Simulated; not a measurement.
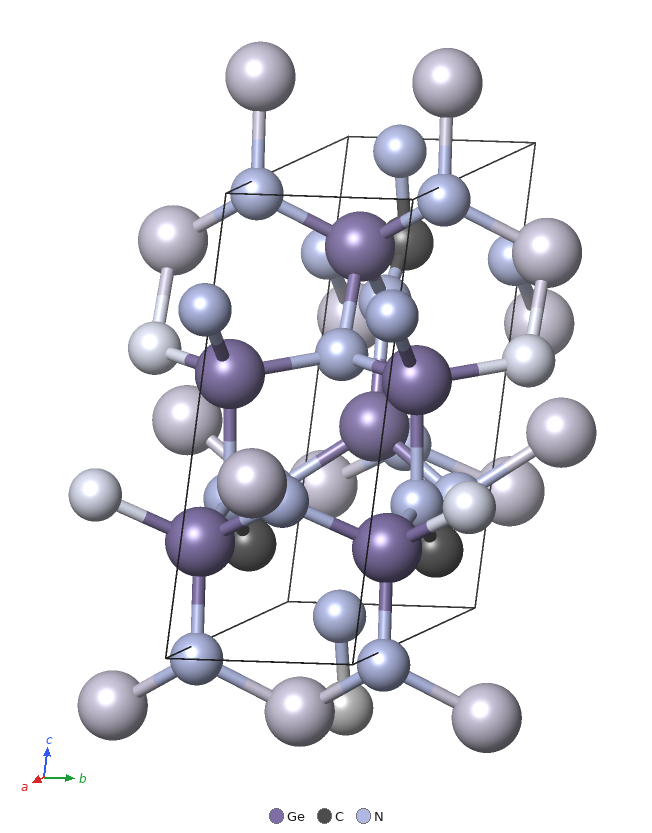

A ball-and-stick rendering, viewed slightly off an axis. Atoms at the boundary of the conventional unit cell (the box) are drawn once for each face, edge or corner they touch. Atoms just outside the outline that bond to atoms inside are added, in fainter colours.

Ge₂CN₄, space group Pm (No. 6), a = 7.161 Å, b = 2.936 Å, c = 7.556 Å, α = 90.00°, β = 117.85°, γ = 90.00°. Source of the structure: a structure type filled with these elements by a generator (whether the compound takes this form wasn't checked). Earlier steps of the study, as a rule a relaxation of our own, may have changed the cell and positions, so they can lie some per cent off the listed ones. It went into a calculation with the program.

This one geometry was computed with an electronic-structure code (DFT, plane waves, PAW) at five levels of theory: PBE0, r2SCAN, HSE06, PBE with spin-orbit coupling and PBE. It was relaxed beforehand with r2SCAN.

Question: Which level gives the highest pressure at this volume, and what does that say about its equilibrium volume?

Answer: Highest: PBE with spin-orbit coupling (6.5 GPa) and PBE (6.5 GPa), which points to the largest equilibrium volume. Lowest, with the smallest volume: PBE0 (-2.7 GPa) and HSE06 (-2.5 GPa). Levels within 0.5 GPa of each other can't be told apart.

Question: How does the band gap change with the level of theory?

Answer: PBE: a gap of 1.49 eV, indirect; PBE with spin-orbit coupling: a gap of 1.49 eV, indirect; r2SCAN: a gap of 1.75 eV, indirect; HSE06: a gap of 2.60 eV, indirect; PBE0: a gap of 3.33 eV, indirect.

Question: Collect the results in a table.

Answer:
| level | cutoff (eV) | k-mesh of the run's cell | gap (eV) | pressure (GPa) |
| --- | --- | --- | --- | --- |
| PBE0 | 420 | 2×6×2 | 3.33 | -2.7 |
| r2SCAN | 500 | 4×8×4 | 1.75 | 0.0 |
| HSE06 | 420 | 2×6×2 | 2.60 | -2.5 |
| PBE with spin-orbit coupling | 420 | 4×8×4 | 1.49 | 6.5 |
| PBE | 420 | 4×8×4 | 1.49 | 6.5 |

Gaps are taken on the k-mesh, the band path or extra points of each run.

Timing: 5 timed runs behind this (inputs of 14 atoms) took 18 to 88 s of wall time each (median 35 s), on one NVIDIA H100 GPU, with 2 threads of AMD EPYC 7R13 (Zen 3). Among them: PBE band structure, 18 s; r2SCAN single point, 19 s; HSE06 single point, 74 s; PBE0 single point, 88 s. This isn't a like-for-like benchmark. The hosts were shared, and the program was a development build.
